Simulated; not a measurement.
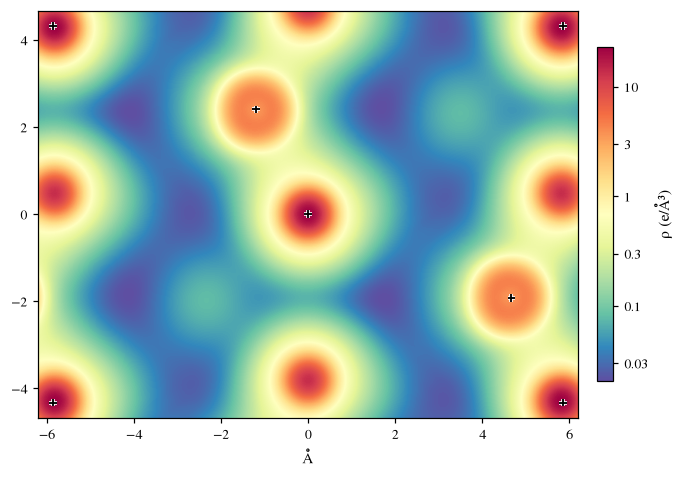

The valence charge density (pseudo) on a plane through atoms (crosses mark nuclei in the plane).

All numbers below come from DFT, PBEsol, plane waves, PAW.

Candidates:
A. TlCu3I4, a = 6.35 Å, b = 6.35 Å, c = 6.35 Å, α = 90.00°, β = 90.00°, γ = 90.00°. Space group P-43m; a cell that goes back to a database of computed crystals (as listed there, or changed since), not necessarily the ambient phase; started from the CdHg3Te4-215 prototype, which need not be the ambient phase; computed without spin polarisation.
B. LuAl3Sb4, a = 8.35 Å, b = 11.55 Å, c = 4.02 Å, α = 90.00°, β = 90.00°, γ = 90.00°. Space group Cmmm; a cell that goes back to a database of computed crystals (as listed there, or changed since), not necessarily the ambient phase; started from the CaCd3O4-65 prototype, which need not be the ambient phase.
C. Ta2SnSb4, a = 6.12 Å, b = 6.12 Å, c = 11.72 Å, α = 90.00°, β = 90.00°, γ = 90.00°. Space group I-4; a cell that goes back to a database of computed crystals (as listed there, or changed since), not necessarily the ambient phase; started from the Al2ZnS4-82 prototype, which need not be the ambient phase.

Which system is this?

Candidate C: Ta2SnSb4 on the (110) plane of the conventional cell, which holds Ta and Sb. Ta–Sb (2.69 Å): ρ is about 0.48 e/Å³ halfway.

Run times: 3 timed runs behind this (PBEsol relaxation; inputs of 7 to 8 atoms) needed 41 to 85 s of wall time each, on 4 threads of various AMD EPYC and Arm Neoverse processors. Launch command: `dft run input.yaml --threads 4 --pin off --max-ram 4608MiB --backend cpu --events-out ev --progress --plain --runs-dir out`. The hosts were shared, so the times are rough. The program was a development build.
